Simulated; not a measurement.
```xyz
8
charge 0, multiplicity 1
C     0.5788    1.7524   -0.8725
C     0.9886    0.7069   -0.4545
S    -0.7925   -1.4522    1.8361
O     0.3368   -2.1463    0.8328
H    -0.9209   -0.2707    1.1926
H     0.2257    2.6852   -1.2455
H     1.3319   -0.2326   -0.0792
H    -0.1410   -2.6310    0.1514
```

What structure does this define?

The species is C₂H₄OS. Judged by distances it falls into 2 fragments: C2H2, H2OS. This geometry has C1 symmetry. Coordination: 2 C linear; 1 S bent; 1 O bent.

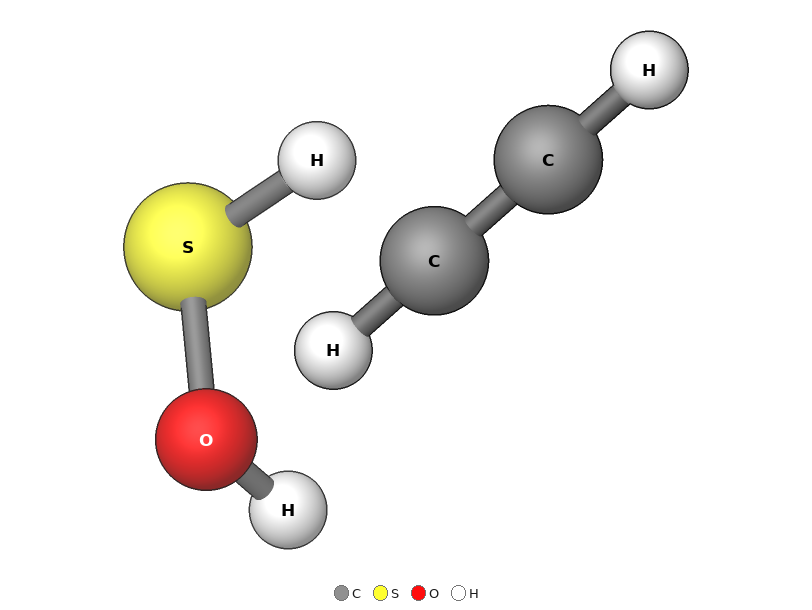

(Drawn from a calculation with the program.)

Cost: the PBE0-D4/def2-TZVPP run behind this (8 atoms in its input) took 2.4 s of wall time on 2 threads of Arm Neoverse V2. The host was shared, and the program was a development build.
